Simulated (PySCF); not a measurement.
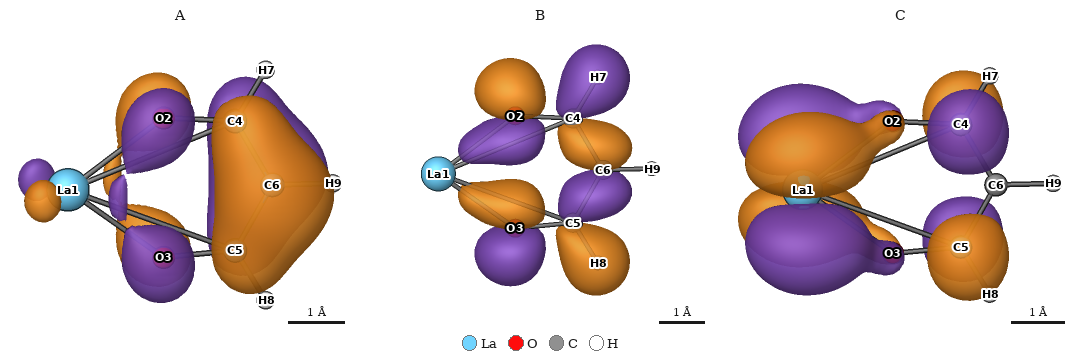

C₃H₃LaO₂ (charge +2). Three frontier orbitals at ±0.1 Å⁻³ᐟ² (orange and purple are the two phases), in no order.

Core potentials replace the inner electrons of La.

Level of theory: PySCF 2.14.0, RKS PBE0, La lcecp-1-SVP with ECP46, O def2-SVP, C def2-SVP, H def2-SVP; non-relativistic Hamiltonian with scalar-relativistic core potentials where named; density fitting.

Input file:

```
mol = gto.M(atom='''
La     0.00000    -0.00000    -0.66037
O      1.31554    -0.00000     1.06905
O     -1.31554     0.00000     1.06905
C      1.21980    -0.00000     2.36445
C     -1.21980     0.00000     2.36445
C     -0.00000    -0.00000     3.03736
H      2.17268    -0.00000     2.91630
H     -2.17268     0.00000     2.91630
H     -0.00000     0.00000     4.12964''',
    basis={'La': 'lcecp-1-SVP', 'O': 'def2-SVP', 'C': 'def2-SVP', 'H': 'def2-SVP'},
    ecp={'La': 'lcecp-1-SVP'},
    charge=2, spin=0)
mf = dft.RKS(mol, xc='PBE0')
mf.grids.atom_grid = (75, 302)  # f atoms: at least (60, 302), unpruned
mf = mf.density_fit()  # La AutoAux, O def2-universal-JKFIT, C def2-universal-JKFIT, H def2-universal-JKFIT
mf.conv_tol = 1e-09; mf.max_cycle = 55
mf.kernel(dm0)
```

Launched as:

```sh
OMP_NUM_THREADS=2 python run.py
```

Q: Which picture is the HOMO−1, the HOMO and the LUMO?

A: B is the HOMO−1 (−17.55 eV). It lies mainly on O2 (about 25 %), O3 (about 25 %), C4 (about 10 %), C5 (about 10 %) and C6 (about 10 %); it is symmetric in the molecular plane (an in-plane orbital: σ, lone-pair or in-plane π type). A is the HOMO (−16.53 eV). It lies mainly on C6 (about 35 %), C4 (about 15 %), C5 (about 15 %), O2 (about 10 %) and O3 (about 10 %); it changes sign across the molecular plane (π type); π-bonding across La1–C4, La1–C5, C4–C6 and C5–C6; π-antibonding (a node) across La1–O2, La1–O3, O2–C4 and O3–C5. C is the LUMO (−12.10 eV). By Hirshfeld shares it lies mainly on La1 (about 60 %), C4 (about 15 %) and C5 (about 15 %).

Q: What is the HOMO–LUMO gap?

A: 4.43 eV between the orbital energies.

Time and hardware: the PySCF run behind this (9 atoms in its input) took 23 s on 2 threads of Arm Neoverse V1. The host was shared with other jobs, which can slow a run.
